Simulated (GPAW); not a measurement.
# Eigenchannels: Al chain with one atom pushed 0.3 Å aside at constant bond length

The transmission of an Al chain with one atom pushed 0.3 Å aside at constant bond length is taken apart here into eigenchannels, independent ways through the junction (PBE in GPAW). They are numbered by size at each energy, so that one number can stand for different waves at different energies. The atoms stand where they were built, without relaxation. Both spins are treated alike.

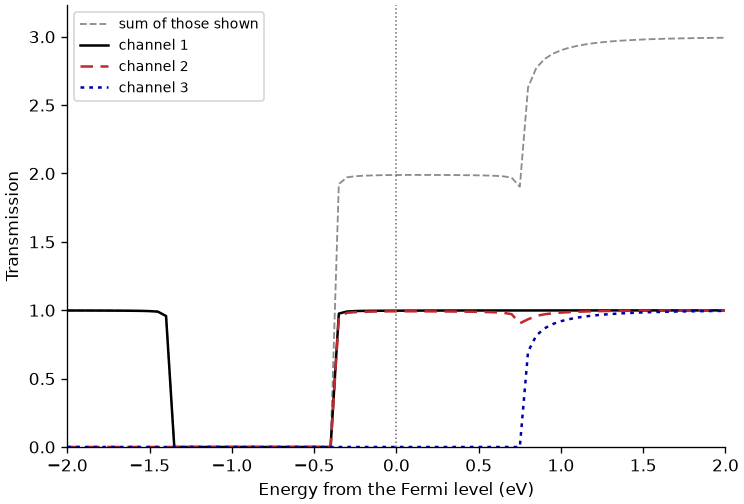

At the Fermi level channel 1, channel 2 and channel 3 pass 1.00, 0.99 and 0.00 of an electron wave for each spin. In this window channel 2 passes more than a tenth only from −0.35 eV on. The leads are straight, evenly spaced chains, which a free chain of such atoms needn't be. Between the leads the chain isn't straight: an atom stands 0.3 Å off the axis.

Values given without a source come from calculations.

The run (GPAW, transmission, PBE, LCAO, Al, 13 atoms, k-mesh 1×1×3, basis szp(dzp), transverse mesh 1×1) took 55 s on 1 thread of Intel Xeon Platinum 8375C at 2.90GHz (Ice Lake), shared host.
